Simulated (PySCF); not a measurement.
Input file:

```
{"job": {"kind": "nmr", "xc": "PBE0", "basis": "pcSseg-1", "pop": false}, "charge": 0, "multiplicity": 1}
B     -2.104100     0.821500    -0.097000
C     -1.690900    -0.456700     0.727200
Si     0.142600    -0.121900     1.111400
P      0.986600     0.850600    -0.793200
Cl     1.132100    -1.812100     1.466500
H     -2.644900     1.718000     0.485400
H     -1.804700     0.922200    -1.225100
H     -1.890300    -1.300500     0.110700
H     -2.412600    -0.540600     1.477500
H      0.289800     0.871700     2.240200
H      1.160300    -0.291500    -1.616400
H      2.312600     1.053700    -0.344000
```

Launched as:

```sh
OMP_NUM_THREADS=1 python probes_run.py task.json out
```

Geometry: GFN2-xTB, MD frame at 250 fs, 600 K.

Theory: PBE0/pcSseg-1, SCF density, gas phase, non-relativistic (PySCF 2.14.0).

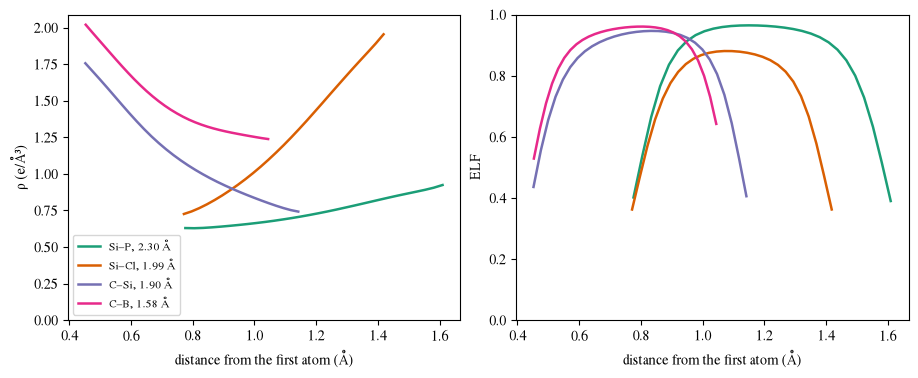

CH7BClPSi. Electron density and electron localisation function along straight lines between neighbouring atoms. The curves leave out the atomic cores.

Q: What kind of bonding do the profiles show?

A: Si–P (2.30 Å): the density is about 0.71 e/Å³ at the midpoint, with its minimum of 0.63 e/Å³ about 0.8 Å from Si; the ELF peaks at about 0.95 between the atoms, as expected for a covalent bond.
Si–Cl (1.99 Å): the density is about 1 e/Å³ at the midpoint; the ELF peaks at about 0.90 between the atoms: a polar covalent bond.
C–Si (1.90 Å): the density is about 0.88 e/Å³ at the midpoint; the ELF peaks at about 0.95 between the atoms: localised, covalent bonding.
C–B (1.58 Å): ρ is about 1.4 e/Å³ halfway; the ELF peaks at about 0.95 between the atoms (localised, covalent bonding).

The PBE0/pcSseg-1 NMR shielding run behind this (12 atoms in its input) took 16 s (wall time) on one thread of Arm Neoverse V1, with a peak memory of 0.7 GiB. The host was shared, so the time is rough.
